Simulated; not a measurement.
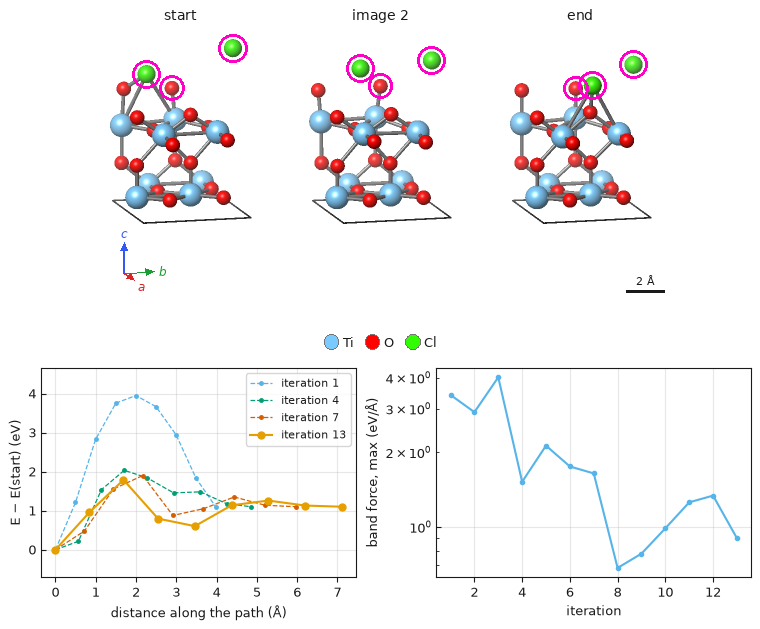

NEB run on Cl2 on TiO2(110) (26 atoms in the cell). Images are numbered from 0 (start) to 8 (end). The plot follows the band through its iterations. Style: ball-and-stick. Shown: the simulation cell, with the vacuum cut short (origin moved), slightly off an axis. The atoms that move most are ringed. Bonds to atoms that aren't drawn are left out.

Level of theory: DFT PBEsol, scalar-relativistic, plane waves, PAW. Run with plane-wave cutoff 420 eV; k-point mesh 2 × 2 × 1; Gaussian smearing 0.02 eV; 10 atoms held fixed; 7 movable images; climbing image; force threshold 0.05 eV/Å; iteration limit 13; starting path by image-dependent pair potential.

> Did the band converge, and can the barrier be trusted?

The result isn't final. The band hadn't converged when the run stopped after 13 iterations. The largest component of the band force went from 3.4 to 0.9 eV/Å. The barrier read from it is provisional: over the last two iterations the highest image moved from 1.77 eV to 1.79 eV. The first iteration put the highest image at 3.95 eV. Relative to the start the highest point is image 2 at +1.79 eV and the end lies at +1.10 eV, but the profile dips to +0.60 eV at image 4 on the way, so there may be more than one step; on an unconverged band the side maxima are provisional.

Limits of the set-up: the periodic images lie only 5.9 Å apart, so the values are limited by the cell's size.

PAW datasets: the set soft_1.

The PBEsol path search behind this (26 atoms in its input) lasted 31 min of wall time on 2 threads of Arm Neoverse V2, with a peak memory of 2.2 GiB. The command was `dft run input.yaml --threads 2 --pin off --max-ram 5120MiB --backend cpu --events-out ev --progress --plain --runs-dir out`. The host was shared with other jobs. The program was a development build.
